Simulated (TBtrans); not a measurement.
# Eigenchannels: Li chain with one B atom in line

The transmission of a Li chain with one B atom in line is taken apart here into eigenchannels, independent ways through the junction (PBE in SIESTA and TBtrans, DZP basis). They are numbered by size at each energy, so that one number can stand for different waves at different energies. The atoms stand where they were built, without relaxation. Both spins are treated alike.

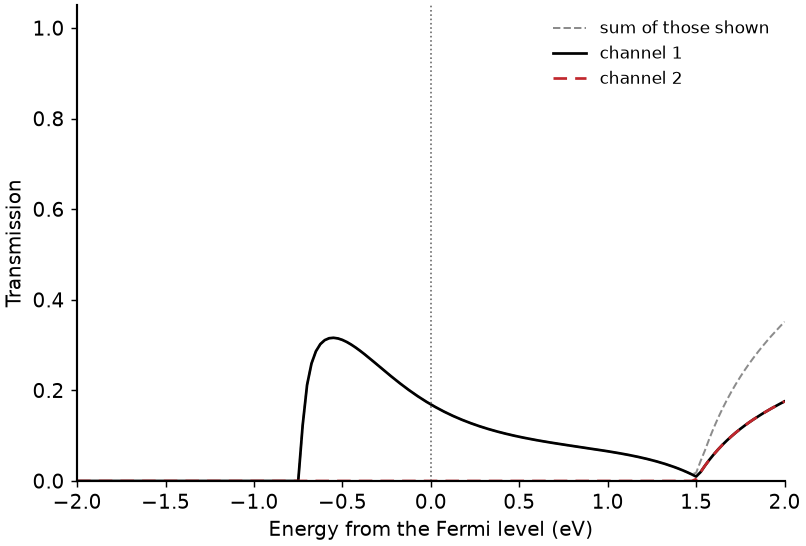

At the Fermi level channel 1, channel 2 and channel 3 pass 0.17, 0.00 and 0.00 of an electron wave for each spin; at low temperature practically all the current takes one of them. In this window channel 2 passes more than a tenth only from 1.73 eV on. The leads are straight, evenly spaced chains, which a free chain of such atoms needn't be.

Unless a measurement is named, the values are calculated.

The run (TBtrans, transmission, PBE, Li10B, 11 atoms, k-mesh 1×1×2, basis DZP, transverse mesh 1×1) took 0.69 s on 2 MPI ranks of Arm Neoverse V2, shared host. The earlier runs whose files it reads are not counted.
